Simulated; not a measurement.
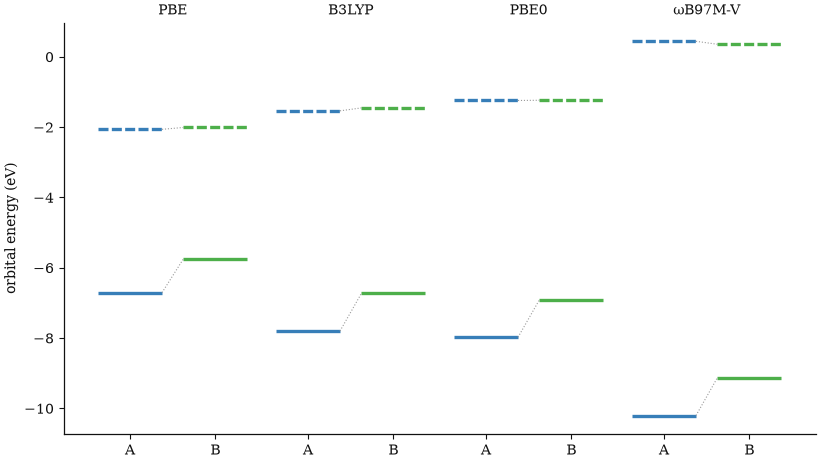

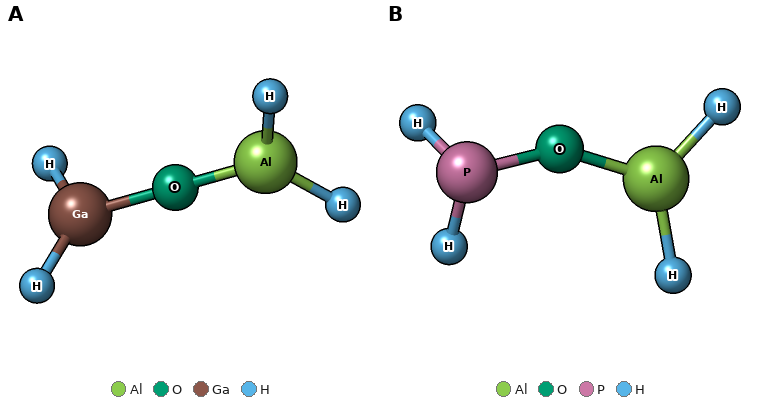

One change: A, GaAlH₄O (SMILES [AlH2][O][GaH2]), becomes B, AlPH₄O (SMILES [AlH2][O]P). GaH₂ on O is replaced by PH₂. HOMO (solid) and LUMO (dashed) computed in def2-TZVPP at PBE0-D4/def2-TZVP geometries, both minima by their frequencies, gas phase. Empty levels above zero depend strongly on the basis.

**What does the change do to HOMO and LUMO?**

PBE: the HOMO rises by 0.96 eV, the LUMO rises by 0.05 eV, and the separation goes from 4.65 to 3.74 eV. B3LYP: the HOMO rises by 1.07 eV, the LUMO rises by 0.08 eV, and the separation goes from 6.26 to 5.28 eV. PBE0: the HOMO rises by 1.06 eV, the LUMO hardly moves, and the separation goes from 6.73 to 5.68 eV. ωB97M-V: the HOMO rises by 1.07 eV, the LUMO falls by 0.08 eV, and the separation goes from 10.64 to 9.48 eV.

**Do the functionals agree on the effect?**

They agree on the larger shifts, and differ in sign only where the shift is under 0.1 eV; the HOMO shift lies between 0.96 and 1.07 eV and the LUMO shift between −0.08 and 0.08 eV, while the separations themselves differ by up to 6.0 eV between functionals.
